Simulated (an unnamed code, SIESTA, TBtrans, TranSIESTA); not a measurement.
# Green-function transport: two Cu(100) faces with their outer planes 4.4 Å apart, part 3 of 4

A study of how the conductance of two Cu(100) faces with their outer planes 4.4 Å apart changes with the level of theory. The current runs along the third cell vector; the first and last atoms are layers of the leads.

SIESTA 5.4.2, TranSIESTA 5.4.2, TBtrans 5.4.2 and the unnamed code; PBE, numerical atomic orbitals (DZP), PseudoDojo norm-conserving files converted to PSML; other levels are named step by step (the session's first sound run).

So far, transmission at the Fermi level: step 4 (transmission at zero bias, case PBE, DZP) 0.139; step 5 (unnamed code, PBE, case plane waves) 0.116. Also open channels of the lead: step 4 0.892.

In doubt: a PseudoDojo file used here is known to give poor structures and forces, which bears on pressures, cells, forces and phonons.

### 7. Transmission at zero bias, case basis SZ

This step: PBE, numerical atomic orbitals (SZ), PseudoDojo norm-conserving files converted to PSML; open system by non-equilibrium Green functions (TBtrans 5.4.2).

File TBT.fdf:

```
TS.Voltage 0 eV
%block TBT.k
  20 0 0 0.0
  0 20 0 0.0
  0 0 1 0.0
%endblock TBT.k
%block TBT.Contour.line
  from -1.02 eV to 1.02 eV
  delta 0.04 eV
  method mid-rule
%endblock TBT.Contour.line
TBT.T.Bulk true
TBT.DOS.Gf true
TBT.T.Eig 0
TBT.Elecs.Eta 0.0001 eV
%include DEV.fdf
```

Run with:

```bash
OMP_NUM_THREADS=1 mpirun -n 4 tbtrans TBT.fdf > sz.tbt0.out
```

The program printed:

```text
[set-up: chosen lines alone; mixer, timer, moment and ruler lines and repeats of a warning are left out throughout]
                           *  WELCOME TO TBtrans  *
reinit: Reading from file TBT.fdf
reinit: System Label: DEV
tbt: Number of transport k-points = 202
tbt: Electronic temperature (reference)             =  300.0000 K
tbt: No applied bias
tbt:           >> Electrodes <<
tbt: >> Left
tbt:   Chemical shift                               =    0.000000 eV
tbt:   Electronic temperature                       =  300.000000 K
[...]
tbt:   Chemical shift                               =    0.000000 eV
tbt:   Electronic temperature                       =  300.000000 K
tbt:   Electrode self-energy imaginary Eta          =  0.1000E-03 eV
ts:              >> TBtrans contour <<
 Left principal cell is perfect!
 Right principal cell is perfect!
Region (4): [A]-device
  [ 5 -- 8 ]
  [ 1 -- 4 ]
  [ 5 -- 6 ]
  [ 9 -- 12 ]
  [ 7 -- 8 ]
Region (3): [TRI] device region
tbt: Estimated file size of DEV.TBT.nc: 4.843 MB
[...]
Currents (ensure entire Fermi function window):
Left -> Right, V [V] / I [A]:  0.00000     V /  0.00000     A
Left -> Right, V [V] / P [W]:  0.00000     V /  0.00000     W
```

Hardware: 4 MPI ranks of Arm Neoverse V2, shared host.

One spin. Transmission against energy, zero at the Fermi level:

```tsv
energy (eV)	transmission
-1.000	0.00694
-0.880	0.00696
-0.760	0.00699
-0.640	0.00701
-0.520	0.00703
-0.400	0.00705
-0.280	0.00707
-0.160	0.00709
-0.040	0.00711
0.000	0.00712
0.040	0.00713
0.160	0.00715
0.280	0.00718
0.400	0.00721
0.520	0.00724
0.640	0.00728
0.760	0.00732
0.880	0.00736
1.000	0.00741
```

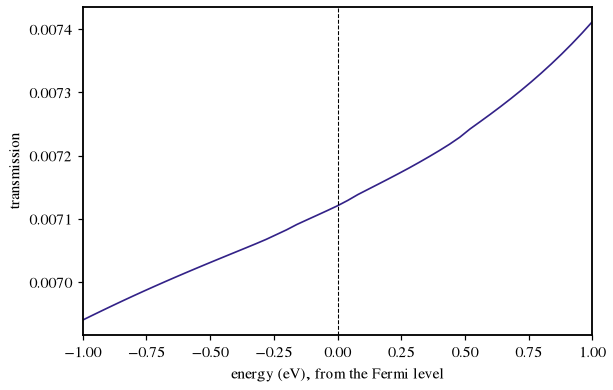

Transmission against energy.

The conductance is 0.00712 G0, 0.051 times that of the case PBE, DZP. Per area that is a resistance of 0.120 Ω µm².

### 8. The junction at zero bias, case basis TZP

This step: PBE, numerical atomic orbitals (TZP), PseudoDojo norm-conserving files converted to PSML; open system by non-equilibrium Green functions (TranSIESTA 5.4.2).

Changed here: basis TZP. A smaller basis is cheaper as a rule and a larger one more complete; the conductance shows what that is worth. The electrode was run again at this level first.

File DEV.fdf:

```
SystemLabel DEV
NumberOfAtoms 12
NumberOfSpecies 1
%block ChemicalSpeciesLabel
  1 29 Cu
%endblock ChemicalSpeciesLabel
LatticeConstant 1.0 Ang
%block LatticeVectors
  2.573869 0.000000 0.000000
  0.000000 2.573869 0.000000
  0.000000 0.000000 24.420000
%endblock LatticeVectors
AtomicCoordinatesFormat Ang
%block AtomicCoordinatesAndAtomicSpecies
  0.000000 0.000000 0.910000 1
  1.286934 1.286934 2.730000 1
  0.000000 0.000000 4.550000 1
  1.286934 1.286934 6.370000 1
  0.000000 0.000000 8.190000 1
  1.286934 1.286934 10.010000 1
  0.000000 0.000000 14.410000 1
  1.286934 1.286934 16.230000 1
  0.000000 0.000000 18.050000 1
  1.286934 1.286934 19.870000 1
  0.000000 0.000000 21.690000 1
  1.286934 1.286934 23.510000 1
%endblock AtomicCoordinatesAndAtomicSpecies
XC.Functional GGA
XC.Authors PBE
PAO.BasisSize TZP
PAO.EnergyShift 0.01 Ry
PAO.SplitNorm 0.15
Mesh.Cutoff 300 Ry
ElectronicTemperature 300 K
Spin non-polarized
MaxSCFIterations 200
SCF.MustConverge true
SCF.DM.Tolerance 0.002
SCF.H.Tolerance 0.03 eV
TS.SCF.DM.Tolerance 0.0001
TS.SCF.H.Tolerance 2.205e-04 Ry
SCF.Mixer.Method Pulay
SCF.Mixer.Weight 0.05
SCF.Mixer.History 10
WriteMullikenPop 1
%block kgrid.MonkhorstPack
  10 0 0 0.0
  0 10 0 0.0
  0 0 2 0.0
%endblock kgrid.MonkhorstPack
%block TS.Elecs
  Left
  Right
%endblock TS.Elecs
%block TS.Elec.Left
  HS ELEC.TSHS
  DM-init bulk
  chemical-potential Left
  semi-inf-direction -A3
  electrode-position 1
  bulk true
  Eta 0.0001 eV
  Out-of-core false
  tbt.Out-of-core false
%endblock TS.Elec.Left
%block TS.Elec.Right
  HS ELEC.TSHS
  DM-init bulk
  chemical-potential Right
  semi-inf-direction +A3
  electrode-position end -1
  bulk true
  Eta 0.0001 eV
  Out-of-core false
  tbt.Out-of-core false
%endblock TS.Elec.Right
%block TS.ChemPots
  Left
  Right
%endblock TS.ChemPots
%block TS.ChemPot.Left
  mu V/2
  contour.eq
    begin
      C-Left
      T-Left
    end
%endblock TS.ChemPot.Left
%block TS.Contour.C-Left
  part circle
  from -130.0 eV + V/2 to -10 kT + V/2
  points 40
  method g-legendre
%endblock TS.Contour.C-Left
%block TS.Contour.T-Left
  part tail
  from prev to inf
  points 10
  method g-fermi
%endblock TS.Contour.T-Left
%block TS.ChemPot.Right
  mu -V/2
  contour.eq
    begin
      C-Right
      T-Right
    end
%endblock TS.ChemPot.Right
%block TS.Contour.C-Right
  part circle
  from -130.0 eV - V/2 to -10 kT - V/2
  points 40
  method g-legendre
%endblock TS.Contour.C-Right
%block TS.Contour.T-Right
  part tail
  from prev to inf
  points 10
  method g-fermi
%endblock TS.Contour.T-Right
TS.Elecs.Neglect.Principal true
TS.Contours.Eq.Pole 2.5 eV
%block TS.Contours.nEq
  neq
%endblock TS.Contours.nEq
%block TS.Contour.nEq.neq
  part line
  from -|V|/2 - 5 kT to |V|/2 + 5 kT
  delta 0.02 eV
  method mid-rule
%endblock TS.Contour.nEq.neq
Diag.ParallelOverK true
SaveElectrostaticPotential true
DM.UseSaveDM true
SolutionMethod transiesta
TS.Voltage 0 eV
TS.SCF.dQ.Converge false
TS.Contours.nEq.Eta 0.005 eV
```

Run with:

```bash
OMP_NUM_THREADS=1 mpirun -n 4 siesta DEV.fdf > tzp.scf0.out
```

The program printed:

```text
[...]
initatomlists: Number of atoms, orbitals, and projectors:     12   300   216
siesta: k-grid: Number of k-points = 116
ts: Voltage                                         =    0.0000 Volts
Attempting to read DM, EDM from TSDE file... Failed...
Attempting to read DM from file... Failed...
InitMesh: MESH = 30 x 30 x 256 = 230400
[...]
iscf     Eharris(eV)        E_KS(eV)     FreeEng(eV)     dDmax    Ef(eV) dHmax(eV)
[...]
ts-scf:   32   -73551.525920   -73551.523147   -73551.523147  0.000026 -2.027061  0.004666
[...]
ts-scf:   34   -73551.527809   -73551.526001   -73551.526001  0.000015 -2.027061  0.003615
ts-q:    75.750    75.680     0.284    75.680     0.284 -0.164E-02
ts-scf:   35   -73551.531347   -73551.528649   -73551.528649  0.000080 -2.027061  0.001541
[...]
SCF Convergence by DM+H criterion
max |DM_out - DM_in|         :     0.0000799918
max |H_out - H_in|      (eV) :     0.0015407454
     Q(TS) - Q(dev)          :    -0.0016355894
SCF cycle converged after 35 iterations
Total charge                  [Q]  :    227.99836
Excess charge                [dQ]  : -1.63559E-03
siesta:         Total =  -61899.856753
siesta:         Fermi =      -2.027061
Job completed
```

The potential energy less E_F, planar mean oscillates, so the rows of the table below give means over windows of 1.81 Å about each position, cut where the curve ends. Its maxima inside the range that stand out by 2 % of the span (Å: eV): 1.8: -1.53, 3.6: -1.55, 5.4: -1.57, 7.2: -1.57, 9.1: -1.61, 12.2: 4.32, 15.4: -1.61, 17.2: -1.58, 19.0: -1.57, 20.8: -1.55, 22.6: -1.53. Its minima: 1.0: -21.1, 2.8: -21.1, 4.6: -21.2, 6.4: -21.2, 8.2: -21.3, 10.0: -21.3, 14.4: -21.3, 16.2: -21.4, 18.0: -21.2, 19.8: -21.2, 21.7: -21.1, 23.5: -21.1.

Electrostatic, planar mean. The potential energy less E_F, planar mean by z; means over each step:

```tsv
z (Å)	potential energy less E_F, planar mean (eV)
0.91	-9.75
2.71	-9.76
4.52	-9.77
6.33	-9.77
8.14	-9.82
9.95	-9.50
11.76	3.56
13.57	-3.98
15.38	-9.68
17.20	-9.68
19.00	-9.67
20.81	-9.66
22.62	-9.65
```

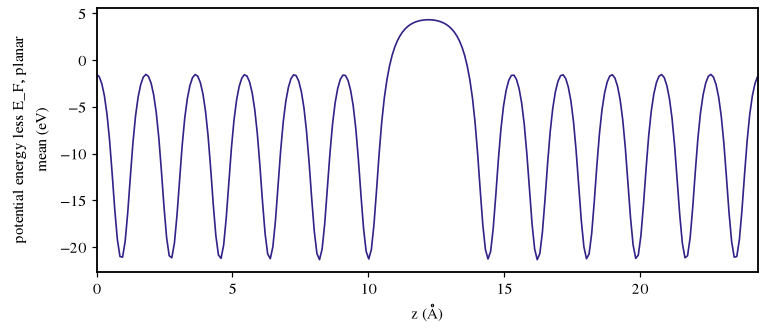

Potential energy less E_F, planar mean against z.

The open region is not held to a fixed charge; it ends 0.0016 electron under neutrality, which is small.

### 9. T(E) at 0 V, case basis TZP

This step: PBE, numerical atomic orbitals (TZP), PseudoDojo norm-conserving files converted to PSML; open system by non-equilibrium Green functions (TBtrans 5.4.2).

TBT.fdf is that of step 7.

Run with:

```bash
OMP_NUM_THREADS=1 mpirun -n 4 tbtrans TBT.fdf > tzp.tbt0.out
```

The program printed:

```text
[set-up: chosen lines alone; mixer, timer, moment and ruler lines and repeats of a warning are left out throughout]
                           *  WELCOME TO TBtrans  *
reinit: Reading from file TBT.fdf
reinit: System Label: DEV
tbt: Number of transport k-points = 202
tbt: Electronic temperature (reference)             =  300.0000 K
tbt: No applied bias
tbt:           >> Electrodes <<
tbt: >> Left
tbt:   Chemical shift                               =    0.000000 eV
tbt:   Electronic temperature                       =  300.000000 K
[...]
tbt:   Chemical shift                               =    0.000000 eV
tbt:   Electronic temperature                       =  300.000000 K
tbt:   Electrode self-energy imaginary Eta          =  0.1000E-03 eV
ts:              >> TBtrans contour <<
 Left principal cell is perfect!
 Right principal cell is perfect!
Region (4): [A]-device
  [ 5 -- 8 ]
  [ 1 -- 4 ]
  [ 5 -- 6 ]
  [ 9 -- 12 ]
  [ 7 -- 8 ]
Region (3): [TRI] device region
tbt: Estimated file size of DEV.TBT.nc: 11.918 MB
[...]
Currents (ensure entire Fermi function window):
Left -> Right, V [V] / I [A]:  0.00000     V /  0.00000     A
Left -> Right, V [V] / P [W]:  0.00000     V /  0.00000     W
```

Hardware: 4 MPI ranks.

One spin. Transmission against energy, zero at the Fermi level:

```tsv
energy (eV)	transmission
-1.000	0.0813
-0.920	0.0835
-0.800	0.0873
-0.720	0.0903
-0.600	0.0960
-0.520	0.100
-0.400	0.107
-0.320	0.112
-0.200	0.120
-0.120	0.125
0.000	0.134
0.120	0.143
0.200	0.150
0.320	0.160
0.400	0.167
0.480	0.174
0.600	0.184
0.720	0.193
0.800	0.200
0.880	0.208
1.000	0.219
```

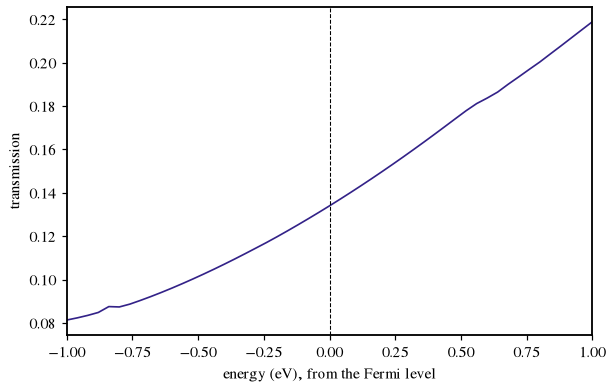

Transmission, plotted against energy.

The conductance is 0.134 G0, 3.4 % under that of the case PBE, DZP. The thermopower is negative, since T(E) rises through the Fermi level. Per area that is a resistance of 0.00638 Ω µm², or 5.43 fΩ m² once the contact resistance of the lead's 0.8970 channels (thermal mean) is taken off.

### 10. The junction at zero bias, case periodic cell

This step: PBE, numerical atomic orbitals (DZP), PseudoDojo norm-conserving files converted to PSML; periodic run of the junction (SIESTA 5.4.2).

Changed here: periodic cell. A periodic run needs no contour and no self-energies in its cycle; at zero bias it agrees with the open one where the leads screen well.

Edit DEV.fdf of step 8 so:

```diff
@@ -29,3 +29,3 @@
 XC.Authors PBE
-PAO.BasisSize TZP
+PAO.BasisSize DZP
 PAO.EnergyShift 0.01 Ry
@@ -37,6 +37,4 @@
 SCF.MustConverge true
-SCF.DM.Tolerance 0.002
-SCF.H.Tolerance 0.03 eV
-TS.SCF.DM.Tolerance 0.0001
-TS.SCF.H.Tolerance 2.205e-04 Ry
+SCF.DM.Tolerance 0.0001
+SCF.H.Tolerance 0.001 eV
 SCF.Mixer.Method Pulay
@@ -134,5 +132,3 @@
 DM.UseSaveDM true
-SolutionMethod transiesta
-TS.Voltage 0 eV
-TS.SCF.dQ.Converge false
-TS.Contours.nEq.Eta 0.005 eV
+SolutionMethod diagon
+TS.HS.Save true
```

Run with:

```bash
OMP_NUM_THREADS=1 mpirun -n 4 siesta DEV.fdf > periodic.scf0.out
```

The program printed:

```text
[...]
initatomlists: Number of atoms, orbitals, and projectors:     12   228   216
siesta: k-grid: Number of k-points = 116
Attempting to read DM from file... Failed...
InitMesh: MESH = 30 x 30 x 256 = 230400
[...]
iscf     Eharris(eV)        E_KS(eV)     FreeEng(eV)     dDmax    Ef(eV) dHmax(eV)
[...]
scf:   24   -61898.308097   -61898.308094   -61898.317425  0.000090 -1.346910  0.002774
   scf:   25   -61898.308094   -61898.308094   -61898.317426  0.000153 -1.346633  0.001295
   scf:   26   -61898.308094   -61898.308094   -61898.317427  0.000086 -1.346602  0.001330
   scf:   27   -61898.308095   -61898.308095   -61898.317427  0.000016 -1.346648  0.000433
[...]
SCF Convergence by DM+H criterion
max |DM_out - DM_in|         :     0.0000159244
max |H_out - H_in|      (eV) :     0.0004326573
SCF cycle converged after 27 iterations
siesta:         Total =  -61898.308095
siesta:         Fermi =      -1.346648
Job completed
```

The potential energy less E_F, planar mean oscillates, so the rows of the table below give means over windows of 1.81 Å about each position, cut where the curve ends. Its maxima inside the range that stand out by 2 % of the span (Å: eV): 1.8: -1.57, 3.6: -1.57, 5.4: -1.59, 7.2: -1.61, 9.1: -1.64, 12.2: 4.45, 15.4: -1.64, 17.2: -1.61, 19.0: -1.59, 20.8: -1.57, 22.6: -1.57. Its minima: 1.0: -21.1, 2.8: -21.2, 4.6: -21.3, 6.4: -21.3, 8.2: -21.4, 10.0: -21.3, 14.4: -21.3, 16.2: -21.4, 18.0: -21.3, 19.8: -21.3, 21.7: -21.2, 23.5: -21.1.

Electrostatic, planar mean. Table of potential energy less E_F, planar mean by z; means over each step:

```tsv
z (Å)	potential energy less E_F, planar mean (eV)
0.91	-9.77
2.71	-9.79
4.52	-9.80
6.33	-9.79
8.14	-9.85
9.95	-9.52
11.76	3.66
13.57	-3.95
15.38	-9.71
17.20	-9.71
19.00	-9.69
20.81	-9.68
22.62	-9.68
```

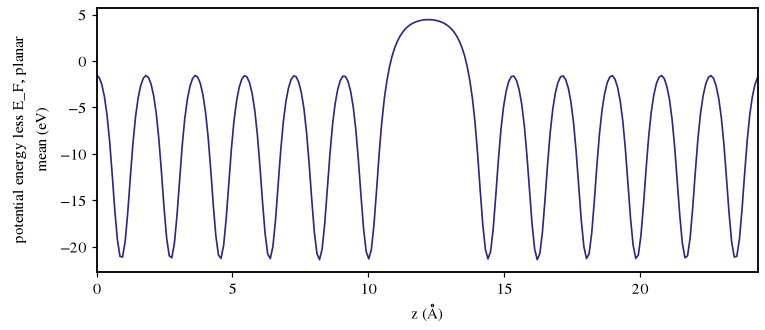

Potential energy less E_F, planar mean, plotted against z.

Counted from each run's Fermi level, the end layer's on-site energies lie 0.0079 eV from those of the bulk electrode, a small step on average.

### 11. T(E) at 0 V, case periodic cell

This step: PBE, numerical atomic orbitals (DZP), PseudoDojo norm-conserving files converted to PSML; Hamiltonian of the periodic cell between leads' self-energies (TBtrans 5.4.2).

Edit TBT.fdf of step 9 so:

```diff
@@ -1,2 +1,3 @@
 TS.Voltage 0 eV
+TBT.HS DEV.TSHS
 %block TBT.k
```

Run with:

```bash
OMP_NUM_THREADS=1 mpirun -n 4 tbtrans TBT.fdf > periodic.tbt0.out
```

The program printed:

```text
[set-up: chosen lines alone; mixer, timer, moment and ruler lines and repeats of a warning are left out throughout]
                           *  WELCOME TO TBtrans  *
reinit: Reading from file TBT.fdf
reinit: System Label: DEV
tbt: Number of transport k-points = 202
tbt: Electronic temperature (reference)             =  300.0000 K
tbt: No applied bias
tbt:           >> Electrodes <<
tbt: >> Left
tbt:   Chemical shift                               =    0.000000 eV
tbt:   Electronic temperature                       =  300.000000 K
[...]
tbt:   Chemical shift                               =    0.000000 eV
tbt:   Electronic temperature                       =  300.000000 K
tbt:   Electrode self-energy imaginary Eta          =  0.1000E-03 eV
ts:              >> TBtrans contour <<
 Left principal cell is perfect!
 Right principal cell is perfect!
Region (4): [A]-device
  [ 5 -- 8 ]
  [ 1 -- 4 ]
  [ 5 -- 6 ]
  [ 9 -- 12 ]
  [ 7 -- 8 ]
Region (3): [TRI] device region
tbt: Estimated file size of DEV.TBT.nc: 9.088 MB
[...]
Currents (ensure entire Fermi function window):
Left -> Right, V [V] / I [A]:  0.00000     V /  0.00000     A
Left -> Right, V [V] / P [W]:  0.00000     V /  0.00000     W
```

Hardware: 4 MPI ranks.

One spin. Transmission against energy, zero at the Fermi level:

```tsv
energy (eV)	transmission
-1.000	0.0822
-0.800	0.0881
-0.600	0.0971
-0.400	0.109
-0.200	0.122
0.000	0.136
0.200	0.153
0.400	0.171
0.600	0.190
0.800	0.205
1.000	0.224
```

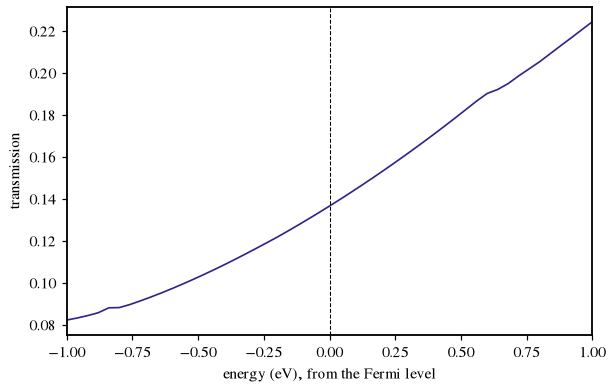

Transmission against energy.

The conductance is 0.137 G0, 1.6 % under that of the case PBE, DZP. The thermopower is negative, since T(E) rises through the Fermi level. Per area that is a resistance of 0.00626 Ω µm², or 5.31 fΩ m² once the contact resistance of the lead's 0.8969 channels (thermal mean) is taken off.

### 12. The junction at zero bias, case basis DZ

This step: PBE, numerical atomic orbitals (DZ), PseudoDojo norm-conserving files converted to PSML; open system by non-equilibrium Green functions (TranSIESTA 5.4.2).

Changed here: basis DZ. A smaller basis is cheaper as a rule and a larger one more complete; the conductance shows what that is worth. The electrode was run again at this level first.

Edit DEV.fdf of step 10 so:

```diff
@@ -29,3 +29,3 @@
 XC.Authors PBE
-PAO.BasisSize DZP
+PAO.BasisSize DZ
 PAO.EnergyShift 0.01 Ry
@@ -37,4 +37,6 @@
 SCF.MustConverge true
-SCF.DM.Tolerance 0.0001
-SCF.H.Tolerance 0.001 eV
+SCF.DM.Tolerance 0.002
+SCF.H.Tolerance 0.03 eV
+TS.SCF.DM.Tolerance 0.0001
+TS.SCF.H.Tolerance 2.205e-04 Ry
 SCF.Mixer.Method Pulay
@@ -60,3 +62,3 @@
   Eta 0.0001 eV
-  Out-of-core false
+  Out-of-core true
   tbt.Out-of-core false
@@ -71,3 +73,3 @@
   Eta 0.0001 eV
-  Out-of-core false
+  Out-of-core true
   tbt.Out-of-core false
@@ -132,3 +134,5 @@
 DM.UseSaveDM true
-SolutionMethod diagon
-TS.HS.Save true
+SolutionMethod transiesta
+TS.Voltage 0 eV
+TS.SCF.dQ.Converge false
+TS.Contours.nEq.Eta 0.005 eV
```

Run with:

```bash
OMP_NUM_THREADS=1 mpirun -n 4 siesta DEV.fdf > dz.scf0.out
```

The program printed:

```text
[...]
initatomlists: Number of atoms, orbitals, and projectors:     12   192   216
siesta: k-grid: Number of k-points = 116
ts: Voltage                                         =    0.0000 Volts
Attempting to read DM, EDM from TSDE file... Failed...
Attempting to read DM from file... Failed...
InitMesh: MESH = 30 x 30 x 256 = 230400
[...]
iscf     Eharris(eV)        E_KS(eV)     FreeEng(eV)     dDmax    Ef(eV) dHmax(eV)
[...]
ts-scf:    8   -73634.914107   -73635.003461   -73635.003461  0.005788 -0.612628  0.227937
[...]
ts-scf:   10   -73635.075671   -73635.056116   -73635.056116  0.001392 -0.612628  0.002558
ts-q:    76.468    76.611    -0.540    76.611    -0.540 -0.149E-02
ts-scf:   11   -73635.054781   -73635.055469   -73635.055469  0.000049 -0.612628  0.000467
[...]
SCF Convergence by DM+H criterion
max |DM_out - DM_in|         :     0.0000489712
max |H_out - H_in|      (eV) :     0.0004665529
     Q(TS) - Q(dev)          :    -0.0014924220
SCF cycle converged after 11 iterations
Total charge                  [Q]  :    227.99851
Excess charge                [dQ]  : -1.49242E-03
siesta:         Total =  -61880.259028
siesta:         Fermi =      -0.612628
Job completed
```

The potential energy less E_F, planar mean oscillates, so the rows of the table below give means over windows of 1.81 Å about each position, cut where the curve ends. Its maxima inside the range that stand out by 2 % of the span (Å: eV): 1.8: -2.95, 3.6: -2.96, 5.4: -2.98, 7.2: -3.11, 9.1: -3.47, 12.2: 3.68, 15.4: -3.47, 17.2: -3.11, 19.0: -2.98, 20.8: -2.96, 22.6: -2.95. Its minima: 1.0: -22.1, 2.8: -22.2, 4.6: -22.3, 6.4: -22.4, 8.2: -22.6, 10.0: -22.4, 14.4: -22.4, 16.2: -22.6, 18.0: -22.4, 19.8: -22.3, 21.7: -22.2, 23.5: -22.1.

Electrostatic, planar mean. Potential energy less E_F, planar mean against z; means over each step:

```tsv
z (Å)	potential energy less E_F, planar mean (eV)
0.91	-11.0
2.71	-11.0
4.52	-11.0
6.33	-11.1
8.14	-11.3
9.95	-10.8
11.76	2.88
13.57	-4.82
15.38	-11.3
17.20	-11.0
19.00	-10.9
20.81	-10.9
22.62	-10.9
```

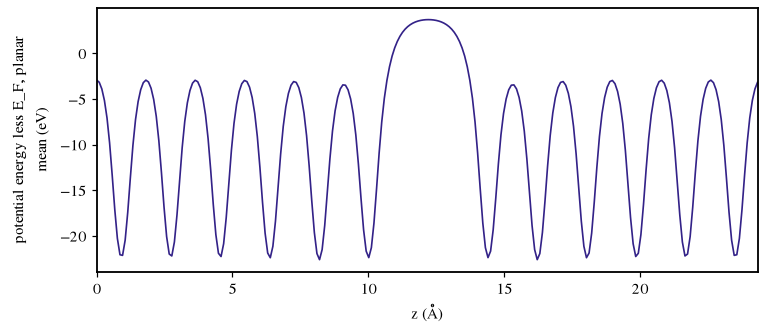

Potential energy less E_F, planar mean, plotted against z.

The open region is not held to a fixed charge; it ends 0.0015 electron under neutrality, which is small.

[end of part 3 of 4]

[Logs are printed without paths, hosts, clocks, repeated set-up lines and the standing remarks that a program may print on its own settings, such as how far it seeks lower states.]

[Hosts, paths, dates, database ids (printed as entryN), source tags and the programs' standing remarks are cut or masked in the printed files.]

[The hand estimate by Mott's formula is printed only where it lies within 25 % of the full integral.]
